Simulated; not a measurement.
# AgH (SMILES [AgH]), step by step

Aim: the energy (HF/STO-3G), then the energy (CASCI(8,8)/STO-3G), then a structure relaxation (CASSCF(8,8)/STO-3G), then the energy (CCSD(T)/STO-3G), then a single-point energy (FCI/STO-3G) of AgH. 

Program for the calculation: unnamed code.

### 1 The molecule

AgH: 2 atoms, total charge 0, spin state singlet. As SMILES, `[AgH]`. Geometry: the measured bond length.

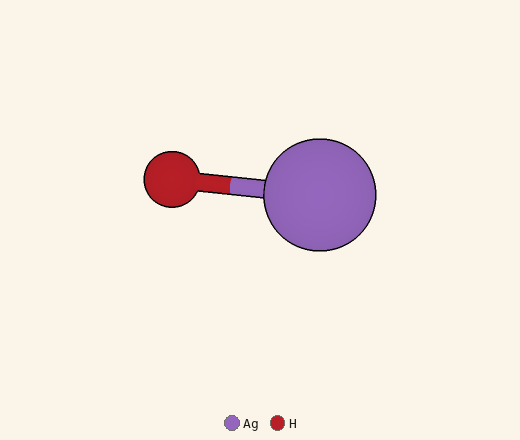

The structure, seen from a chosen angle (silver purple, hydrogen red).

### 2 A single-point energy at HF/STO-3G (run 1)

run.yaml reads:

```yaml
crystal:
  periodic: [false, false, false]
  atoms:
    - {symbol: Ag, position_ang: [0.000000, 0.000000, 0.000000]}
    - {symbol: H, position_ang: [0.000000, 0.000000, 1.618100]}
basis:
  gaussian: {orbitals: STO-3G}
hamiltonian: {xc: hf}
output: {orbitals: {seedname: orbitals}}
```

Run with:

```
$ dft run run.yaml --threads 1 --pin off --max-ram 2610MiB --events-out events.jsonl --progress --plain --runs-dir runs
```

The program printed:

```text
Warning: RAYON_NUM_THREADS=1 ignored (pool sized by the plan → 1); use --threads N
Functional definition: HF
  name "HF"
  exchange = exact_x
  correlation = 0
345 factors; integrals over basis functions are off by at most 8.8e-5 eV
mean field evaluation 1: about -140055.4127 eV, gradient 1.6e1 eV
mean field evaluation 2: about -140055.4140 eV, gradient 1.6e1 eV
mean field evaluation 4: about -140058.1596 eV, gradient 4.0e0 eV
mean field evaluation 8: about -140058.4750 eV, gradient 1.5e-3 eV
mean field -140058.47500831 eV, -5147.0540215114 hartree, gradient 1.1e-5 eV, S^2 0.000000; 0 other end points of the search recorded, 0 dependent functions left out
reference -140058.47500831 eV, -5147.0540215114 hartree; 24, 24 occupied and 4, 4 virtual orbitals, 345 factors
Total energy: -140058.47500831 eV, -5147.0540215114 hartree
```

Run time: 0.2 s. Hardware: 1 thread of Arm Neoverse V1, shared host.

### 3 A single-point energy at CASCI(8,8)/STO-3G (run 2)

job.yaml reads:

```yaml
crystal:
  periodic: [false, false, false]
  atoms:
    - symbol: Ag
      position_ang: [0.000000, 0.000000, 0.000000]
    - symbol: H
      position_ang: [0.000000, 0.000000, 1.618100]
basis:
  gaussian: {orbitals: STO-3G}
correlation:
  active_space: {window: {electrons: 8, orbitals: 8}, shells: [{species: Ag, l: d, shell: 4}], fixed_orbitals: true}
```

Run with:

```
$ dft run job.yaml --threads 1 --pin off --max-ram 2610MiB --events-out events.jsonl --progress --plain --runs-dir runs
```

The program printed:

```text
Warning: RAYON_NUM_THREADS=1 ignored (pool sized by the plan → 1); use --threads N
Functional definition: HF
  name "HF"
  exchange = exact_x
  correlation = 0
345 factors; integrals over basis functions are off by at most 8.8e-5 eV
mean field evaluation 1: about -140055.4127 eV, gradient 1.6e1 eV
mean field evaluation 2: about -140055.4140 eV, gradient 1.6e1 eV
mean field evaluation 4: about -140058.1596 eV, gradient 4.0e0 eV
mean field evaluation 8: about -140058.4750 eV, gradient 1.5e-3 eV
mean field -140058.47500831 eV, -5147.0540215114 hartree, gradient 3.3e-6 eV, S^2 0.000000; 0 other end points of the search recorded, 0 dependent functions left out
reference -140058.47500831 eV, -5147.0540215114 hartree; 24, 24 occupied and 4, 4 virtual orbitals, 345 factors
state -140058.58563723 eV, -5147.0580870492 hartree
Total energy: -140058.58563723 eV, -5147.0580870492 hartree
```

Wall time 0.44 s (1 thread of Arm Neoverse V1, shared host).

### 4 A geometry optimisation at CASSCF(8,8)/STO-3G (root 2, 5 states averaged) (run 10)

job.yaml reads:

```yaml
crystal:
  periodic: [false, false, false]
  atoms:
    - symbol: Ag
      position_ang: [0.000000, 0.000000, 0.000000]
    - symbol: H
      position_ang: [0.000000, 0.000000, 1.618100]
basis:
  gaussian:
    orbitals: STO-3G
magnetization:
  spin_polarized: false
  initial_magnetization: 0
correlation:
  active_space: {window: {electrons: 8, orbitals: 8}, shells: [{species: Ag, l: d, shell: 4}], states: [{multiplicity: 1, weights: [1, 1, 1, 1]}, {multiplicity: 3, weights: [1]}], root: 1}
relax:
  max_steps: 40
```

Run with:

```
$ dft run job.yaml --threads 1 --pin off --max-ram 2610MiB --events-out events.jsonl --progress --plain --runs-dir runs
```

The program printed:

```text
Warning: RAYON_NUM_THREADS=1 ignored (pool sized by the plan → 1); use --threads N
The last accepted step is kept in runs//last_step.txt (removed where the run ends without a failure and the disk answers)
[... 79 lines left out ...]
WARN: the results are in doubt because the active space keeps only 0.00 of an open shell, of an orbital that "shells" chose or of one that was active at an earlier place
[... 85 lines left out ...]
WARN: the results are in doubt because the active space keeps only 0.00 of an open shell, of an orbital that "shells" chose or of one that was active at an earlier place
[... 86 lines left out ...]
WARN: the results are in doubt because the active space keeps only 0.00 of an open shell, of an orbital that "shells" chose or of one that was active at an earlier place
[... 2 lines left out ...]
Error: geometry relaxation did not converge after 40 steps: max|allowed force component| = 3.64e-1 eV/Å (threshold 1.0e-2). Raise `relax.max_steps` over both its present limit and 40, loosen `relax.f_tol`, or start from a geometry closer to equilibrium. Where this run's directory can be resumed (`checkpoint.write`), a resume goes on for up to `relax.max_steps` more
```

Run time: 3 min. Hardware: 1 thread of Arm Neoverse V1, shared host; peak memory 0.19 GiB.

The iterations ended before the threshold was met.

### 5 A single-point energy at CCSD(T)/STO-3G (run 11)

input.yaml reads:

```yaml
crystal:
  periodic: [false, false, false]
  atoms:
    - {symbol: Ag, position_ang: [0.000000, 0.000000, 0.000000]}
    - {symbol: H, position_ang: [0.000000, 0.000000, 1.618100]}
basis:
  gaussian:
    orbitals: STO-3G
correlation:
  method: ccsd_t
```

Run with:

```
$ dft run input.yaml --threads 1 --pin off --max-ram 2610MiB --events-out events.jsonl --progress --plain --runs-dir runs
```

The program printed (excerpt; [...] marks lines left out):

```text
Warning: RAYON_NUM_THREADS=1 ignored (pool sized by the plan → 1); use --threads N
Functional definition: HF
  name "HF"
[...]
345 factors; integrals over basis functions are off by at most 8.8e-5 eV
[...]
mean field -140058.47500831 eV, -5147.0540215114 hartree, gradient 3.3e-6 eV, S^2 0.000000; 1 other end points of the search recorded, 0 dependent functions left out; unrestricted orbitals would lower it
[...]
determinant -140058.47500831 eV, -5147.0540215114 hartree, with singles and doubles -140060.74824726 eV, -5147.1375615017 hartree
determinant -140055.22593922 eV, -5146.9346204245 hartree, with singles and doubles -140056.06767778 eV, -5146.9655537461 hartree
unrestricted determinant -140059.78208960 eV, -5147.1020558629 hartree, S^2 1.0073
14 core orbitals not correlated: weight in the atoms' cores, before any rotation towards them, 1.000 or more for the frozen orbitals, at most 0.000 for the correlated occupied ones
reference -140058.47500831 eV, -5147.0540215114 hartree; 10, 10 occupied and 4, 4 virtual orbitals, 345 factors
second order -1.13957174 eV of doubles, -0.00000000 eV of singles
cycle   1  -2.27188916 eV  change    1.3e-3 eV  update   2.1e-3
[...]
cycle   9  -2.27358147 eV  change    1.3e-5 eV  update   3.3e-6
perturbative correction -0.04408803 eV, -0.0016202051 hartree
Total energy: -140060.79267781 eV, -5147.1391942945 hartree
```

Run time: 2.8 s. Hardware: 1 thread of Arm Neoverse V1, shared host.

### 6 The energy at FCI/STO-3G (run 12)

molecule.yaml reads:

```yaml
crystal:
  periodic: [false, false, false]
  atoms:
    - {symbol: Ag, position_ang: [0.000000, 0.000000, 0.000000]}
    - {symbol: H, position_ang: [0.000000, 0.000000, 1.618100]}
basis:
  gaussian: {orbitals: STO-3G}
correlation: {method: fci}
```

Run with:

```
$ dft run molecule.yaml --threads 1 --pin off --max-ram 2610MiB --events-out events.jsonl --progress --plain --runs-dir runs
```

The program printed (excerpt; [...] marks lines left out):

```text
Warning: RAYON_NUM_THREADS=1 ignored (pool sized by the plan → 1); use --threads N
Functional definition: HF
  name "HF"
[...]
510 factors; integrals over basis functions are off by at most 8.6e-8 eV
[...]
mean field -140058.47502779 eV, -5147.0540222273 hartree, gradient 2.0e-6 eV, S^2 0.000000; 0 other end points of the search recorded, 0 dependent functions left out; unrestricted orbitals would lower it
[...]
unrestricted determinant -140059.78222799 eV, -5147.1020609485 hartree, S^2 1.0073
14 core orbitals not correlated: weight in the atoms' cores, before any rotation towards them, 1.000 or more for the frozen orbitals, at most 0.000 for the correlated occupied ones
reference -140058.47502779 eV, -5147.0540222273 hartree; 10, 10 occupied and 4, 4 virtual orbitals, 510 factors
state -140060.81097742 eV, -5147.1398667926 hartree
Total energy: -140060.81097742 eV, -5147.1398667926 hartree
```

Run time: 2.5 s. Hardware: 1 thread of Arm Neoverse V1, shared host.

### 7 Summary of results

| quantity | value |
| --- | --- |
| run 1, HF/STO-3G: total energy | -5147.05402 Eh |
| run 1, HF/STO-3G: HOMO energy | -5.51 eV |
| run 1, HF/STO-3G: LUMO energy | 4.62 eV |
| run 1, HF/STO-3G: HOMO–LUMO gap | 10.13 eV |
| run 2, CASCI(8,8)/STO-3G: total energy | -5147.05809 Eh |
| run 11, CCSD(T)/STO-3G: total energy | -5147.13919 Eh |
| run 11, CCSD(T)/STO-3G: correlation energy (14 core orbitals frozen) | -85.2 mEh |
| run 11, CCSD(T)/STO-3G: (T) correction | -1.62 mEh |
| run 11, CCSD(T)/STO-3G: T1 diagnostic | 0.020 |
| run 12, FCI/STO-3G: total energy | -5147.13987 Eh |
| run 12, FCI/STO-3G: correlation energy (14 core orbitals frozen) | -85.8 mEh |
| run 10, CASSCF(8,8)/STO-3G | no result (not converged) |

Relativity is left out although the molecule holds a heavy atom. The restricted solution (run 11, CCSD(T)/STO-3G) is unstable to spin breaking: an unrestricted one lies lower. The triples (run 11, CCSD(T)/STO-3G) make up 1.9 % of the correlation energy. The restricted solution (run 12, FCI/STO-3G) is unstable to spin breaking: an unrestricted one lies lower. 1 of the 5 runs gave no usable result.
